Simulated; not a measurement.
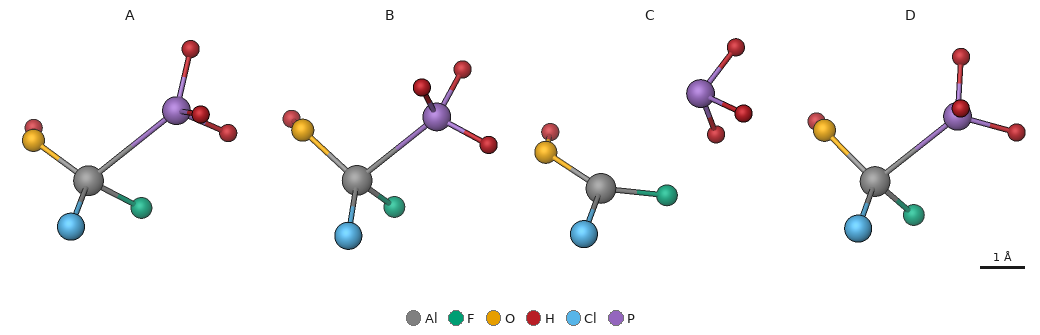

4 geometries from one relaxation of AlPH4OClF, in shuffled order. The picture is a ball-and-stick view, seen from a free direction.

The run was meant to prepare an end point of a later path (reaction) calculation, from a guessed geometry; whether the relaxed structure still is that end point isn't judged here.

All numbers below come from RKS BLYP/def2-SVP. Settings: no spin polarisation; force threshold 0.03 eV/Å; at most 50 steps.

Put them in the order of the run, from the start to the converged end.

Answer. C, A, D, B. They are steps 0, 5, 13, 23, at +0.491 eV, +0.181 eV, +0.037 eV relative to the last. An H atom moves most after the best rigid fit: 1.55 Å. By element the largest moves are H 1.55 Å, O 0.80 Å, F 0.75 Å, P 0.69 Å, Cl 0.57 Å, Al 0.42 Å. Near-neighbour distances that change, for instance: Al–P 3.477 → 2.568 Å, Al–Cl 2.100 → 2.136 Å, Al–O 1.704 → 1.724 Å, H–P 1.438 → 1.427 Å. New bonds form, among them: Al–P (3.48 → 2.57 Å). Bond angles that change, for instance: H–P–H 94.8° → 98.7°, Al–O–H 123.4° → 120.9°, O–Al–Cl 119.3° → 116.9°. The energy falls by 0.491 eV in 22 accepted moves (23 points after the start). The largest force component goes from 0.27 to 0.022 eV/Å. The line search rejected the trial step at point 11 of the run, counted from 0.

A run of the BLYP/def2-SVP relaxation behind this (9 atoms in its input) needed 52 s of wall time on 2 threads of Arm Neoverse V2, with a peak memory of 0.18 GiB. Command: `dft run input.yaml --threads 2 --pin off --max-ram 3072MiB --backend cpu --events-out ev --progress --plain --runs-dir out`. The host was shared with other jobs. The program was a development build.
